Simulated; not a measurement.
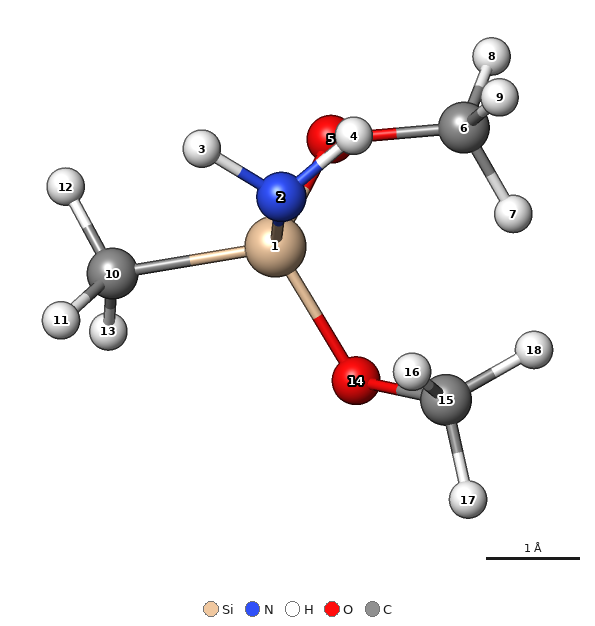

The structure as given in the input (ball-and-stick view, seen at a tilt; atoms are numbered from 1 in the order of the input). Bond lengths as drawn: C–H 1.09 to 1.11 Å, C–O 1.45 Å, C–Si 1.86 Å, H–N 1.04 Å, N–Si 1.76 Å and O–Si 1.71 Å.

Run report: C3H11NO2Si, molecular dynamics (part 1 of 2)

C3H11NO2Si, computed with RKS PBE0-D4/STO-3G.

It belongs to a series of runs on one base structure; here: dynamics from the start. Figures and captions count atoms from 1; the log counts them from 0 in places.

Input file:
```yaml
crystal:
  periodic: [false, false, false]
  atoms:
    - { symbol: Si, position_ang: [-0.16814, 0.057325, -0.034621] }
    - { symbol: "N", position_ang: [-0.219127, -0.115025, 1.71527] }
    - { symbol: H, position_ang: [-0.168454, 0.811345, 2.191124] }
    - { symbol: H, position_ang: [0.587844, -0.65654, 2.094184] }
    - { symbol: O, position_ang: [1.423351, 0.071174, -0.663865] }
    - { symbol: C, position_ang: [2.046793, -1.233543, -0.628987] }
    - { symbol: H, position_ang: [1.516369, -1.992248, -1.241494] }
    - { symbol: H, position_ang: [3.066714, -1.131394, -1.04364] }
    - { symbol: H, position_ang: [2.154018, -1.654291, 0.394497] }
    - { symbol: C, position_ang: [-0.909906, 1.685954, -0.539519] }
    - { symbol: H, position_ang: [-1.814022, 1.901053, 0.037085] }
    - { symbol: H, position_ang: [-0.203844, 2.506845, -0.384418] }
    - { symbol: H, position_ang: [-1.183016, 1.676102, -1.598351] }
    - { symbol: O, position_ang: [-1.057652, -1.204815, -0.757904] }
    - { symbol: C, position_ang: [-1.219662, -2.358207, 0.101093] }
    - { symbol: H, position_ang: [-1.414365, -2.089366, 1.159382] }
    - { symbol: H, position_ang: [-2.082459, -2.940917, -0.27222] }
    - { symbol: H, position_ang: [-0.336843, -3.033054, 0.085781] }
basis:
  gaussian: { orbitals: STO-3G }
hamiltonian:
  xc: pbe0
  dispersion: d4
md:
  timestep: 0.25
  n_steps: 138
  ensemble: nvt_langevin
  temperature: 200.0
  initial_velocities: maxwell_boltzmann
  seed: 447599
  friction: 0.02
```

Machine: 1 thread of Arm Neoverse V1, 24 GiB of memory available, shared host.

Command:
```bash
dft run input.yaml --threads 1 --pin off --max-ram 2048MiB --backend cpu --events-out ev --progress --plain --runs-dir out
```

The program's output:
```
Engine: dft, aarch64-unknown-linux-gnu
Functional definition: PBE0
  parameter a = 0.25
  parameter kappa = 0.804
  parameter beta = 0.06672455060314922
  exchange = (1 - a)*pbe_x(kappa = kappa, mu = beta*pi^2/3) + a*exact_x
  correlation = pbe_c(beta = beta)
748 factors; integrals over basis functions are off by at most 9.4e-6 eV
mean field evaluation 1: about -16532.0752 eV, gradient 3.2e1 eV
mean field evaluation 2: about -16532.6277 eV, gradient 3.1e1 eV
mean field evaluation 4: about -16535.3540 eV, gradient 1.0e0 eV
mean field evaluation 8: about -16535.2998 eV, gradient 3.0e-2 eV
mean field -16535.29977894 eV, -607.6610588474 hartree, gradient 3.8e-5 eV, S^2 0.000000; 0 other end points of the search recorded, 0 dependent functions left out
the calculation of the forces begins
reference -16535.29980260 eV, -607.6610597169 hartree; 33, 33 occupied and 17, 17 virtual orbitals, 748 factors
md step     0: t =     0.00 fs  T =   188.9 K  F+E_penalty+E_count = -16535.65789553 eV  E_kin = 0.439484 eV  (22 SCF iters)
these checks for a lower state are left out or cut short: starts, cluster_reference, orbital_swaps, neighbouring_geometries, increment
748 factors; integrals over basis functions are off by at most 9.5e-6 eV
mean field evaluation 16: about -16535.2965 eV, gradient 2.7e-1 eV
mean field -16535.29680983 eV, -607.6609497345 hartree, gradient 9.8e-6 eV, S^2 0.000000; 0 other end points of the search recorded, 0 dependent functions left out
the calculation of the forces begins
reference -16535.29683349 eV, -607.6609506041 hartree; 33, 33 occupied and 17, 17 virtual orbitals, 748 factors
md step     1: t =     0.25 fs  T =   184.7 K  F+E_penalty+E_count = -16535.65490340 eV  E_kin = 0.429830 eV  (21 SCF iters)
[... from here on the SCF iterations and repeated set-up lines of each step are left out, up to the last step ...]
md step     2: t =     0.50 fs  T =   180.5 K  F+E_penalty+E_count = -16535.64611735 eV  E_kin = 0.419961 eV  (21 SCF iters)
md step     3: t =     0.75 fs  T =   170.1 K  F+E_penalty+E_count = -16535.63209007 eV  E_kin = 0.395808 eV  (22 SCF iters)
md step     4: t =     1.00 fs  T =   158.4 K  F+E_penalty+E_count = -16535.61378618 eV  E_kin = 0.368439 eV  (21 SCF iters)
md step     5: t =     1.25 fs  T =   144.2 K  F+E_penalty+E_count = -16535.59265582 eV  E_kin = 0.335551 eV  (21 SCF iters)
md step     6: t =     1.50 fs  T =   139.8 K  F+E_penalty+E_count = -16535.56951493 eV  E_kin = 0.325287 eV  (21 SCF iters)
md step     7: t =     1.75 fs  T =   128.0 K  F+E_penalty+E_count = -16535.54530612 eV  E_kin = 0.297805 eV  (21 SCF iters)
md step     8: t =     2.00 fs  T =   109.2 K  F+E_penalty+E_count = -16535.52175698 eV  E_kin = 0.254109 eV  (22 SCF iters)
md step     9: t =     2.25 fs  T =   100.8 K  F+E_penalty+E_count = -16535.49912166 eV  E_kin = 0.234634 eV  (22 SCF iters)
md step    10: t =     2.50 fs  T =    89.0 K  F+E_penalty+E_count = -16535.47805859 eV  E_kin = 0.207181 eV  (21 SCF iters)
md step    11: t =     2.75 fs  T =    86.7 K  F+E_penalty+E_count = -16535.46014952 eV  E_kin = 0.201736 eV  (21 SCF iters)
md step    12: t =     3.00 fs  T =    82.3 K  F+E_penalty+E_count = -16535.44549789 eV  E_kin = 0.191468 eV  (22 SCF iters)
md step    13: t =     3.25 fs  T =    76.3 K  F+E_penalty+E_count = -16535.43449385 eV  E_kin = 0.177596 eV  (21 SCF iters)
md step    14: t =     3.50 fs  T =    75.0 K  F+E_penalty+E_count = -16535.42601264 eV  E_kin = 0.174477 eV  (21 SCF iters)
md step    15: t =     3.75 fs  T =    75.4 K  F+E_penalty+E_count = -16535.41970490 eV  E_kin = 0.175405 eV  (21 SCF iters)
md step    16: t =     4.00 fs  T =    76.6 K  F+E_penalty+E_count = -16535.41598955 eV  E_kin = 0.178193 eV  (21 SCF iters)
md step    17: t =     4.25 fs  T =    78.3 K  F+E_penalty+E_count = -16535.41347448 eV  E_kin = 0.182066 eV  (21 SCF iters)
md step    18: t =     4.50 fs  T =    78.3 K  F+E_penalty+E_count = -16535.41115031 eV  E_kin = 0.182113 eV  (21 SCF iters)
md step    19: t =     4.75 fs  T =    79.6 K  F+E_penalty+E_count = -16535.40912407 eV  E_kin = 0.185315 eV  (21 SCF iters)
md step    20: t =     5.00 fs  T =    82.8 K  F+E_penalty+E_count = -16535.40730478 eV  E_kin = 0.192740 eV  (23 SCF iters)
md step    21: t =     5.25 fs  T =    82.9 K  F+E_penalty+E_count = -16535.40509149 eV  E_kin = 0.192783 eV  (22 SCF iters)
md step    22: t =     5.50 fs  T =    83.1 K  F+E_penalty+E_count = -16535.40243685 eV  E_kin = 0.193361 eV  (20 SCF iters)
md step    23: t =     5.75 fs  T =    84.5 K  F+E_penalty+E_count = -16535.39988747 eV  E_kin = 0.196647 eV  (19 SCF iters)
md step    24: t =     6.00 fs  T =    85.6 K  F+E_penalty+E_count = -16535.39772664 eV  E_kin = 0.199261 eV  (20 SCF iters)
md step    25: t =     6.25 fs  T =    86.5 K  F+E_penalty+E_count = -16535.39662407 eV  E_kin = 0.201187 eV  (21 SCF iters)
md step    26: t =     6.50 fs  T =    87.9 K  F+E_penalty+E_count = -16535.39742807 eV  E_kin = 0.204470 eV  (21 SCF iters)
md step    27: t =     6.75 fs  T =    89.7 K  F+E_penalty+E_count = -16535.39965818 eV  E_kin = 0.208668 eV  (21 SCF iters)
md step    28: t =     7.00 fs  T =    87.7 K  F+E_penalty+E_count = -16535.40366975 eV  E_kin = 0.203952 eV  (21 SCF iters)
md step    29: t =     7.25 fs  T =    91.2 K  F+E_penalty+E_count = -16535.41022346 eV  E_kin = 0.212136 eV  (20 SCF iters)
md step    30: t =     7.50 fs  T =    97.8 K  F+E_penalty+E_count = -16535.41911425 eV  E_kin = 0.227604 eV  (20 SCF iters)
md step    31: t =     7.75 fs  T =    97.2 K  F+E_penalty+E_count = -16535.42954217 eV  E_kin = 0.226170 eV  (20 SCF iters)
md step    32: t =     8.00 fs  T =   110.6 K  F+E_penalty+E_count = -16535.44167387 eV  E_kin = 0.257303 eV  (20 SCF iters)
md step    33: t =     8.25 fs  T =   117.8 K  F+E_penalty+E_count = -16535.45535021 eV  E_kin = 0.274119 eV  (21 SCF iters)
md step    34: t =     8.50 fs  T =   119.0 K  F+E_penalty+E_count = -16535.46898538 eV  E_kin = 0.276846 eV  (20 SCF iters)
md step    35: t =     8.75 fs  T =   132.5 K  F+E_penalty+E_count = -16535.48252888 eV  E_kin = 0.308388 eV  (20 SCF iters)
md step    36: t =     9.00 fs  T =   138.1 K  F+E_penalty+E_count = -16535.49604374 eV  E_kin = 0.321335 eV  (20 SCF iters)
md step    37: t =     9.25 fs  T =   139.5 K  F+E_penalty+E_count = -16535.50872261 eV  E_kin = 0.324553 eV  (20 SCF iters)
md step    38: t =     9.50 fs  T =   147.8 K  F+E_penalty+E_count = -16535.51978424 eV  E_kin = 0.343882 eV  (20 SCF iters)
md step    39: t =     9.75 fs  T =   153.0 K  F+E_penalty+E_count = -16535.52842191 eV  E_kin = 0.355897 eV  (19 SCF iters)
md step    40: t =    10.00 fs  T =   156.9 K  F+E_penalty+E_count = -16535.53352089 eV  E_kin = 0.365147 eV  (19 SCF iters)
md step    41: t =    10.25 fs  T =   158.8 K  F+E_penalty+E_count = -16535.53511537 eV  E_kin = 0.369380 eV  (19 SCF iters)
md step    42: t =    10.50 fs  T =   156.7 K  F+E_penalty+E_count = -16535.53311510 eV  E_kin = 0.364476 eV  (20 SCF iters)
md step    43: t =    10.75 fs  T =   146.9 K  F+E_penalty+E_count = -16535.52742488 eV  E_kin = 0.341881 eV  (24 SCF iters)
md step    44: t =    11.00 fs  T =   139.4 K  F+E_penalty+E_count = -16535.51866592 eV  E_kin = 0.324378 eV  (20 SCF iters)
md step    45: t =    11.25 fs  T =   131.9 K  F+E_penalty+E_count = -16535.50735295 eV  E_kin = 0.306933 eV  (20 SCF iters)
md step    46: t =    11.50 fs  T =   134.1 K  F+E_penalty+E_count = -16535.49447358 eV  E_kin = 0.312067 eV  (20 SCF iters)
md step    47: t =    11.75 fs  T =   124.0 K  F+E_penalty+E_count = -16535.48183918 eV  E_kin = 0.288580 eV  (20 SCF iters)
md step    48: t =    12.00 fs  T =   120.8 K  F+E_penalty+E_count = -16535.47105318 eV  E_kin = 0.280970 eV  (19 SCF iters)
md step    49: t =    12.25 fs  T =   121.6 K  F+E_penalty+E_count = -16535.46214176 eV  E_kin = 0.282947 eV  (19 SCF iters)
md step    50: t =    12.50 fs  T =   116.8 K  F+E_penalty+E_count = -16535.45590335 eV  E_kin = 0.271709 eV  (19 SCF iters)
md step    51: t =    12.75 fs  T =   115.8 K  F+E_penalty+E_count = -16535.45299552 eV  E_kin = 0.269455 eV  (20 SCF iters)
md step    52: t =    13.00 fs  T =   121.2 K  F+E_penalty+E_count = -16535.45316974 eV  E_kin = 0.282033 eV  (19 SCF iters)
md step    53: t =    13.25 fs  T =   128.2 K  F+E_penalty+E_count = -16535.45612337 eV  E_kin = 0.298201 eV  (19 SCF iters)
md step    54: t =    13.50 fs  T =   139.2 K  F+E_penalty+E_count = -16535.46024802 eV  E_kin = 0.323863 eV  (20 SCF iters)
md step    55: t =    13.75 fs  T =   138.6 K  F+E_penalty+E_count = -16535.46509333 eV  E_kin = 0.322435 eV  (20 SCF iters)
md step    56: t =    14.00 fs  T =   146.2 K  F+E_penalty+E_count = -16535.47100868 eV  E_kin = 0.340184 eV  (20 SCF iters)
md step    57: t =    14.25 fs  T =   147.5 K  F+E_penalty+E_count = -16535.47693372 eV  E_kin = 0.343203 eV  (19 SCF iters)
md step    58: t =    14.50 fs  T =   157.2 K  F+E_penalty+E_count = -16535.48209381 eV  E_kin = 0.365683 eV  (19 SCF iters)
md step    59: t =    14.75 fs  T =   162.1 K  F+E_penalty+E_count = -16535.48551027 eV  E_kin = 0.377103 eV  (20 SCF iters)
md step    60: t =    15.00 fs  T =   165.0 K  F+E_penalty+E_count = -16535.48703716 eV  E_kin = 0.383880 eV  (19 SCF iters)
md step    61: t =    15.25 fs  T =   161.1 K  F+E_penalty+E_count = -16535.48750848 eV  E_kin = 0.374790 eV  (19 SCF iters)
md step    62: t =    15.50 fs  T =   157.4 K  F+E_penalty+E_count = -16535.48606170 eV  E_kin = 0.366112 eV  (19 SCF iters)
md step    63: t =    15.75 fs  T =   145.0 K  F+E_penalty+E_count = -16535.48287807 eV  E_kin = 0.337330 eV  (19 SCF iters)
md step    64: t =    16.00 fs  T =   150.4 K  F+E_penalty+E_count = -16535.47943980 eV  E_kin = 0.350021 eV  (19 SCF iters)
md step    65: t =    16.25 fs  T =   142.0 K  F+E_penalty+E_count = -16535.47601451 eV  E_kin = 0.330352 eV  (19 SCF iters)
md step    66: t =    16.50 fs  T =   135.6 K  F+E_penalty+E_count = -16535.47319510 eV  E_kin = 0.315441 eV  (21 SCF iters)
md step    67: t =    16.75 fs  T =   136.1 K  F+E_penalty+E_count = -16535.47168214 eV  E_kin = 0.316681 eV  (20 SCF iters)
md step    68: t =    17.00 fs  T =   139.2 K  F+E_penalty+E_count = -16535.47178413 eV  E_kin = 0.323828 eV  (23 SCF iters)
md step    69: t =    17.25 fs  T =   145.6 K  F+E_penalty+E_count = -16535.47287068 eV  E_kin = 0.338766 eV  (21 SCF iters)
md step    70: t =    17.50 fs  T =   145.5 K  F+E_penalty+E_count = -16535.47456717 eV  E_kin = 0.338478 eV  (20 SCF iters)
md step    71: t =    17.75 fs  T =   137.6 K  F+E_penalty+E_count = -16535.47720513 eV  E_kin = 0.320128 eV  (20 SCF iters)
md step    72: t =    18.00 fs  T =   144.0 K  F+E_penalty+E_count = -16535.48081778 eV  E_kin = 0.335090 eV  (21 SCF iters)
md step    73: t =    18.25 fs  T =   137.9 K  F+E_penalty+E_count = -16535.48444207 eV  E_kin = 0.320778 eV  (20 SCF iters)
md step    74: t =    18.50 fs  T =   137.1 K  F+E_penalty+E_count = -16535.48715717 eV  E_kin = 0.318886 eV  (20 SCF iters)
md step    75: t =    18.75 fs  T =   133.6 K  F+E_penalty+E_count = -16535.48902692 eV  E_kin = 0.310912 eV  (20 SCF iters)
md step    76: t =    19.00 fs  T =   134.4 K  F+E_penalty+E_count = -16535.48963549 eV  E_kin = 0.312742 eV  (20 SCF iters)
md step    77: t =    19.25 fs  T =   130.8 K  F+E_penalty+E_count = -16535.48796165 eV  E_kin = 0.304227 eV  (20 SCF iters)
md step    78: t =    19.50 fs  T =   128.7 K  F+E_penalty+E_count = -16535.48472290 eV  E_kin = 0.299336 eV  (20 SCF iters)
md step    79: t =    19.75 fs  T =   123.6 K  F+E_penalty+E_count = -16535.48017701 eV  E_kin = 0.287632 eV  (20 SCF iters)
md step    80: t =    20.00 fs  T =   120.1 K  F+E_penalty+E_count = -16535.47334918 eV  E_kin = 0.279538 eV  (20 SCF iters)
md step    81: t =    20.25 fs  T =   115.0 K  F+E_penalty+E_count = -16535.46447822 eV  E_kin = 0.267557 eV  (21 SCF iters)
md step    82: t =    20.50 fs  T =   110.0 K  F+E_penalty+E_count = -16535.45396168 eV  E_kin = 0.255856 eV  (20 SCF iters)
md step    83: t =    20.75 fs  T =   106.2 K  F+E_penalty+E_count = -16535.44224857 eV  E_kin = 0.247069 eV  (20 SCF iters)
md step    84: t =    21.00 fs  T =   107.8 K  F+E_penalty+E_count = -16535.43079542 eV  E_kin = 0.250848 eV  (20 SCF iters)
md step    85: t =    21.25 fs  T =   104.7 K  F+E_penalty+E_count = -16535.42023594 eV  E_kin = 0.243620 eV  (21 SCF iters)
md step    86: t =    21.50 fs  T =   108.0 K  F+E_penalty+E_count = -16535.41047263 eV  E_kin = 0.251236 eV  (20 SCF iters)
md step    87: t =    21.75 fs  T =   105.2 K  F+E_penalty+E_count = -16535.40100992 eV  E_kin = 0.244658 eV  (21 SCF iters)
md step    88: t =    22.00 fs  T =   103.4 K  F+E_penalty+E_count = -16535.39300200 eV  E_kin = 0.240467 eV  (20 SCF iters)
md step    89: t =    22.25 fs  T =   102.4 K  F+E_penalty+E_count = -16535.38695141 eV  E_kin = 0.238154 eV  (20 SCF iters)
md step    90: t =    22.50 fs  T =   100.3 K  F+E_penalty+E_count = -16535.38297515 eV  E_kin = 0.233371 eV  (20 SCF iters)
md step    91: t =    22.75 fs  T =    96.6 K  F+E_penalty+E_count = -16535.38128591 eV  E_kin = 0.224731 eV  (23 SCF iters)
md step    92: t =    23.00 fs  T =    97.5 K  F+E_penalty+E_count = -16535.38145965 eV  E_kin = 0.226817 eV  (20 SCF iters)
md step    93: t =    23.25 fs  T =    98.3 K  F+E_penalty+E_count = -16535.38352138 eV  E_kin = 0.228760 eV  (21 SCF iters)
md step    94: t =    23.50 fs  T =   103.1 K  F+E_penalty+E_count = -16535.38758262 eV  E_kin = 0.239822 eV  (22 SCF iters)
md step    95: t =    23.75 fs  T =   109.3 K  F+E_penalty+E_count = -16535.39293603 eV  E_kin = 0.254240 eV  (22 SCF iters)
md step    96: t =    24.00 fs  T =   118.6 K  F+E_penalty+E_count = -16535.39791967 eV  E_kin = 0.275955 eV  (22 SCF iters)
md step    97: t =    24.25 fs  T =   122.0 K  F+E_penalty+E_count = -16535.40292519 eV  E_kin = 0.283764 eV  (21 SCF iters)
md step    98: t =    24.50 fs  T =   125.6 K  F+E_penalty+E_count = -16535.40901149 eV  E_kin = 0.292231 eV  (21 SCF iters)
md step    99: t =    24.75 fs  T =   136.1 K  F+E_penalty+E_count = -16535.41566561 eV  E_kin = 0.316656 eV  (21 SCF iters)
md step   100: t =    25.00 fs  T =   144.0 K  F+E_penalty+E_count = -16535.42297289 eV  E_kin = 0.335005 eV  (22 SCF iters)
md step   101: t =    25.25 fs  T =   151.1 K  F+E_penalty+E_count = -16535.43030152 eV  E_kin = 0.351646 eV  (21 SCF iters)
md step   102: t =    25.50 fs  T =   151.6 K  F+E_penalty+E_count = -16535.43734097 eV  E_kin = 0.352772 eV  (22 SCF iters)
md step   103: t =    25.75 fs  T =   158.0 K  F+E_penalty+E_count = -16535.44393590 eV  E_kin = 0.367608 eV  (21 SCF iters)
md step   104: t =    26.00 fs  T =   165.5 K  F+E_penalty+E_count = -16535.45004980 eV  E_kin = 0.385138 eV  (21 SCF iters)
md step   105: t =    26.25 fs  T =   169.1 K  F+E_penalty+E_count = -16535.45573960 eV  E_kin = 0.393529 eV  (21 SCF iters)
md step   106: t =    26.50 fs  T =   173.0 K  F+E_penalty+E_count = -16535.46089060 eV  E_kin = 0.402488 eV  (21 SCF iters)
md step   107: t =    26.75 fs  T =   174.7 K  F+E_penalty+E_count = -16535.46559890 eV  E_kin = 0.406358 eV  (22 SCF iters)
md step   108: t =    27.00 fs  T =   181.9 K  F+E_penalty+E_count = -16535.46913076 eV  E_kin = 0.423222 eV  (22 SCF iters)
md step   109: t =    27.25 fs  T =   181.2 K  F+E_penalty+E_count = -16535.47283815 eV  E_kin = 0.421670 eV  (22 SCF iters)
md step   110: t =    27.50 fs  T =   182.0 K  F+E_penalty+E_count = -16535.47757713 eV  E_kin = 0.423422 eV  (21 SCF iters)
md step   111: t =    27.75 fs  T =   181.8 K  F+E_penalty+E_count = -16535.48302984 eV  E_kin = 0.422969 eV  (21 SCF iters)
md step   112: t =    28.00 fs  T =   180.0 K  F+E_penalty+E_count = -16535.48952638 eV  E_kin = 0.418722 eV  (21 SCF iters)
md step   113: t =    28.25 fs  T =   183.9 K  F+E_penalty+E_count = -16535.49637213 eV  E_kin = 0.427804 eV  (24 SCF iters)
md step   114: t =    28.50 fs  T =   185.9 K  F+E_penalty+E_count = -16535.50218242 eV  E_kin = 0.432427 eV  (22 SCF iters)
md step   115: t =    28.75 fs  T =   186.9 K  F+E_penalty+E_count = -16535.50637999 eV  E_kin = 0.434799 eV  (21 SCF iters)
md step   116: t =    29.00 fs  T =   193.5 K  F+E_penalty+E_count = -16535.50829399 eV  E_kin = 0.450141 eV  (22 SCF iters)
md step   117: t =    29.25 fs  T =   200.1 K  F+E_penalty+E_count = -16535.50778377 eV  E_kin = 0.465484 eV  (22 SCF iters)
md step   118: t =    29.50 fs  T =   197.7 K  F+E_penalty+E_count = -16535.50533452 eV  E_kin = 0.459951 eV  (21 SCF iters)
md step   119: t =    29.75 fs  T =   189.7 K  F+E_penalty+E_count = -16535.50041298 eV  E_kin = 0.441301 eV  (22 SCF iters)
md step   120: t =    30.00 fs  T =   187.6 K  F+E_penalty+E_count = -16535.49280404 eV  E_kin = 0.436444 eV  (21 SCF iters)
md step   121: t =    30.25 fs  T =   184.1 K  F+E_penalty+E_count = -16535.48237249 eV  E_kin = 0.428438 eV  (20 SCF iters)
md step   122: t =    30.50 fs  T =   175.6 K  F+E_penalty+E_count = -16535.46847751 eV  E_kin = 0.408514 eV  (22 SCF iters)
md step   123: t =    30.75 fs  T =   156.4 K  F+E_penalty+E_count = -16535.45155132 eV  E_kin = 0.363784 eV  (22 SCF iters)
md step   124: t =    31.00 fs  T =   144.3 K  F+E_penalty+E_count = -16535.43406441 eV  E_kin = 0.335721 eV  (21 SCF iters)
md step   125: t =    31.25 fs  T =   136.2 K  F+E_penalty+E_count = -16535.41881915 eV  E_kin = 0.316906 eV  (20 SCF iters)
md step   126: t =    31.50 fs  T =   132.8 K  F+E_penalty+E_count = -16535.40656717 eV  E_kin = 0.309030 eV  (21 SCF iters)
md step   127: t =    31.75 fs  T =   127.7 K  F+E_penalty+E_count = -16535.39614127 eV  E_kin = 0.297041 eV  (21 SCF iters)
md step   128: t =    32.00 fs  T =   122.9 K  F+E_penalty+E_count = -16535.38831999 eV  E_kin = 0.285966 eV  (20 SCF iters)
md step   129: t =    32.25 fs  T =   119.0 K  F+E_penalty+E_count = -16535.38347842 eV  E_kin = 0.276855 eV  (21 SCF iters)
md step   130: t =    32.50 fs  T =   118.8 K  F+E_penalty+E_count = -16535.38139580 eV  E_kin = 0.276342 eV  (21 SCF iters)
md step   131: t =    32.75 fs  T =   114.2 K  F+E_penalty+E_count = -16535.38245148 eV  E_kin = 0.265663 eV  (21 SCF iters)
md step   132: t =    33.00 fs  T =   117.6 K  F+E_penalty+E_count = -16535.38568186 eV  E_kin = 0.273533 eV  (20 SCF iters)
md step   133: t =    33.25 fs  T =   117.5 K  F+E_penalty+E_count = -16535.38909045 eV  E_kin = 0.273469 eV  (20 SCF iters)
md step   134: t =    33.50 fs  T =   119.7 K  F+E_penalty+E_count = -16535.39249673 eV  E_kin = 0.278533 eV  (21 SCF iters)
md step   135: t =    33.75 fs  T =   116.6 K  F+E_penalty+E_count = -16535.39546276 eV  E_kin = 0.271193 eV  (21 SCF iters)
md step   136: t =    34.00 fs  T =   115.7 K  F+E_penalty+E_count = -16535.39681175 eV  E_kin = 0.269162 eV  (23 SCF iters)
md step   137: t =    34.25 fs  T =   119.7 K  F+E_penalty+E_count = -16535.39715094 eV  E_kin = 0.278445 eV  (20 SCF iters)
these checks for a lower state are left out or cut short: starts, cluster_reference, orbital_swaps, neighbouring_geometries, increment
748 factors; integrals over basis functions are off by at most 2.5e-5 eV
mean field -16535.04189024 eV, -607.6515816123 hartree, gradient 1.6e-5 eV, S^2 0.000000; 0 other end points of the search recorded, 0 dependent functions left out
the calculation of the forces begins
reference -16535.04191392 eV, -607.6515824826 hartree; 33, 33 occupied and 17, 17 virtual orbitals, 748 factors
748 factors; integrals over basis functions are off by at most 2.5e-5 eV
mean field -16535.04189024 eV, -607.6515816123 hartree, gradient 1.6e-5 eV, S^2 0.000000; 1 other end points of the search recorded, 0 dependent functions left out
the calculation of the forces begins
reference -16535.04191392 eV, -607.6515824826 hartree; 33, 33 occupied and 17, 17 virtual orbitals, 748 factors
md step   138: t =    34.50 fs  T =   119.5 K  F+E_penalty+E_count = -16535.39690591 eV  E_kin = 0.278119 eV  (23 SCF iters)
```

Cost: the PBE0-D4/STO-3G dynamics run behind this (18 atoms in its input) needed 12 min of wall time on one thread of Arm Neoverse V1. The machine was shared with other jobs. The program was a development build.
